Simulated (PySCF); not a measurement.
**C4H10BP: density, localisation and related maps**

```xyz
16

B     2.2760    1.1414   -0.0467
P     1.3350   -0.3843    0.7172
C     0.6937   -1.8172   -0.1999
C    -0.2821   -1.0030    0.1538
C    -1.7068   -0.6528    0.0553
C    -1.8521    0.8028   -0.3871
H     3.4323    0.8767    0.0146
H     1.8334    1.1715   -1.1514
H     1.9661    2.0655    0.6341
H     1.4016   -0.8680    2.0432
H     0.9206   -2.7064   -0.7465
H    -2.2062   -1.3241   -0.6491
H    -2.1709   -0.7807    1.0382
H    -1.3018    1.4536    0.2900
H    -2.8978    1.0990   -0.3889
H    -1.4486    0.9350   -1.3882
```

Geometry: GFN2-xTB.

The calculation used B3LYP/def2-SVPD, SCF density, gas phase (PySCF 2.14.0).

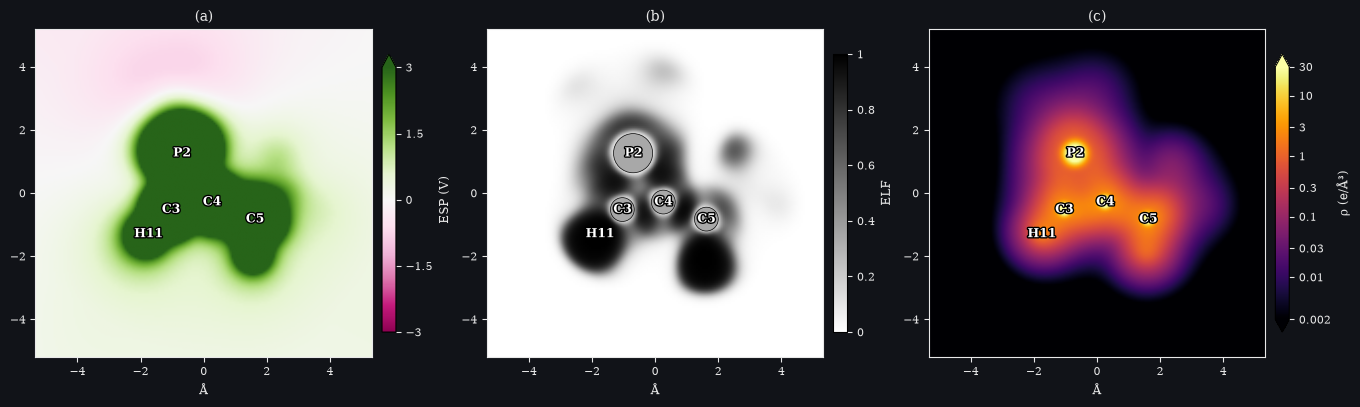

Figure 1. (a) electrostatic potential; (b) electron localisation function; (c) total electron density on the plane of atoms P2, C4 and C3. Grey discs cover the atomic cores in the ELF map.

What do the fields say about this system?

- Atoms in the plane: P, C and H.
- C–C (1.32 Å): ρ at the midpoint is about 2.3 e/Å³; the ELF peaks at about 0.90 between the atoms (a short, multiple covalent bond).
- C–P (1.82 Å): ρ at the midpoint is about 1 e/Å³; the ELF peaks at about 0.80 between the atoms, as expected for a shared electron pair.
- C–H (1.07 Å): ρ at the midpoint is about 2 e/Å³; the ELF climbs to about 1 towards the hydrogen, as it does in any bond to H; an ordinary covalent bond to hydrogen.
- C–C (1.47 Å): ρ at the midpoint is about 1.8 e/Å³; the ELF peaks at about 0.95 between the atoms, as expected for a covalent bond.
- In this plane, outside the dense part of the molecule, the potential is most negative (−0.7 V) near H9, which lies off the plane.

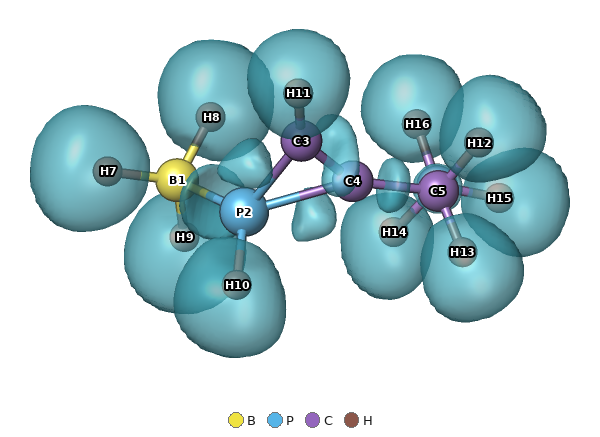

Figure 2. Isosurface of the ELF at 0.85 (cyan), seen from one side. Core shells and regions of very low density are left out.

What do the ELF domains correspond to?

The ELF exceeds this value in one region between bonded B–P atoms (shared pairs), three regions between bonded C–C atoms (shared pairs), two regions between bonded C–P atoms (shared pairs) and ten regions around hydrogen nuclei.

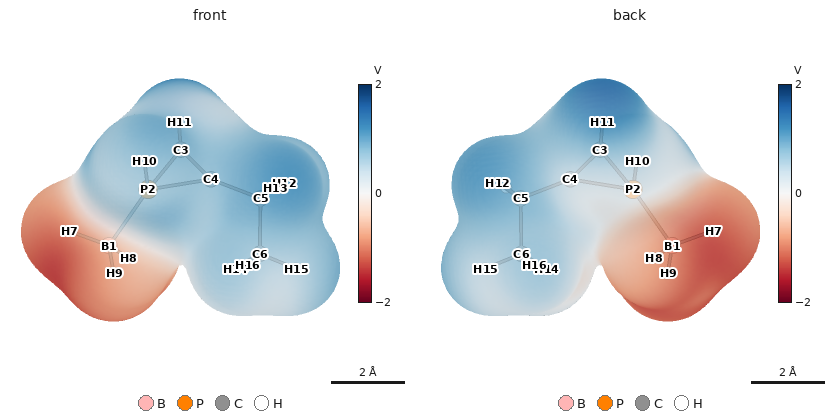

Figure 3. The electrostatic potential painted on the density surface at 0.002 e/bohr³, seen from the front and from behind; the colour scale runs from red (negative) to blue (positive).

Where is the surface potential most negative and most positive?

The most negative region (about −1.4 V) lies over H7, the most positive (about +1.5 V) over H11.

How polar is the molecule by this calculation?

Its dipole moment is 5.01 D.

Run time: the TDDFT B3LYP/def2-SVPD run behind this (16 atoms in its input) took 35 s on one thread of Arm Neoverse V1, with a peak memory of 0.75 GiB. The host was shared, so the time is rough.
